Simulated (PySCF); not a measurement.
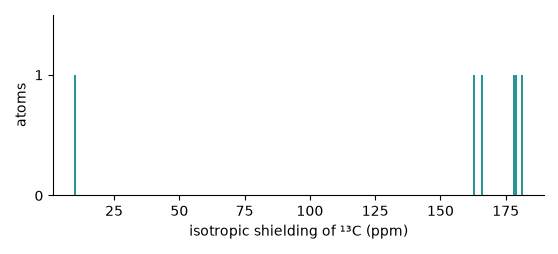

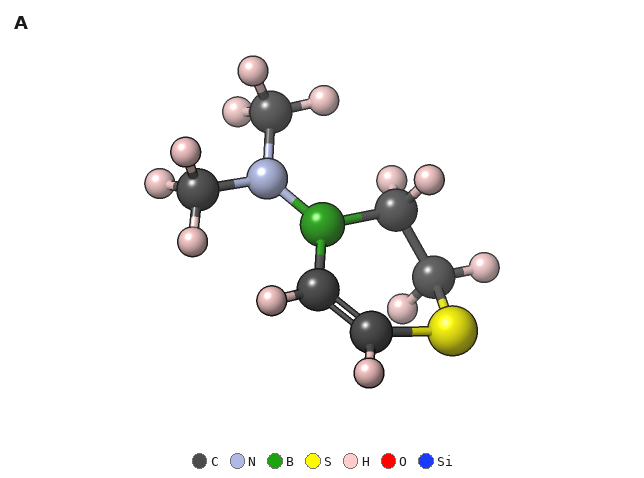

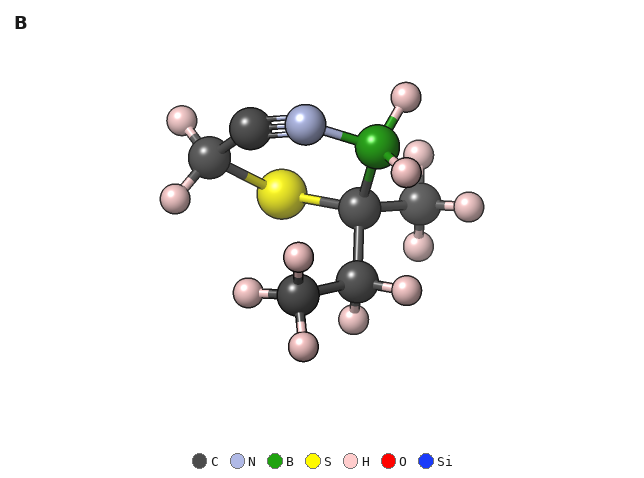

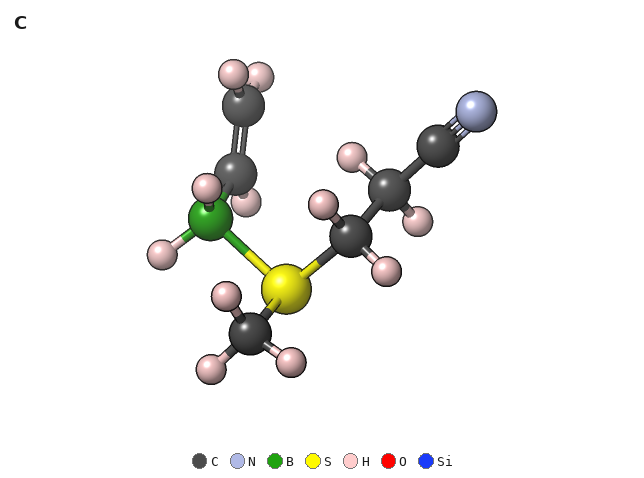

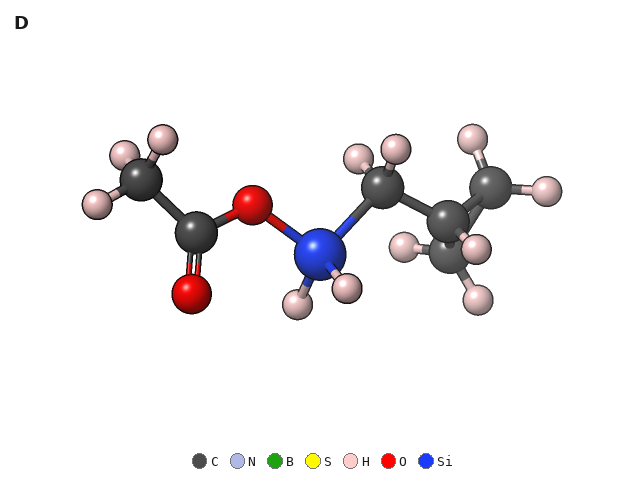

The sticks are computed shieldings of one of the molecules, for one fixed geometry (GFN2-xTB) with near-equal lines merged to their mean. Low shielding means a high chemical shift. Method: GIAO PBE0/pcSseg-1 NMR shielding, non-relativistic, gas phase (PySCF 2.14.0).

**Match the spectrum to a structure.**

D, `CC(=O)O[SiH2]CC1CC1`. Its 6 C atoms give lines at 10.2, 162.9, 166.0, 178.2, 179.1, 181.1 ppm.

The geometry is semi-empirical. Around B, Si such bond lengths and angles can be off by a tenth of an ångström or more and by several degrees, and values that hang on the shape move with them.

Time and hardware: 4 timed runs behind this (PBE0/pcSseg-1 NMR shielding; inputs of 21 atoms) took 73 to 93 s of wall time each, on one thread of Arm Neoverse N1. The hosts were shared with other jobs, which can slow a run.
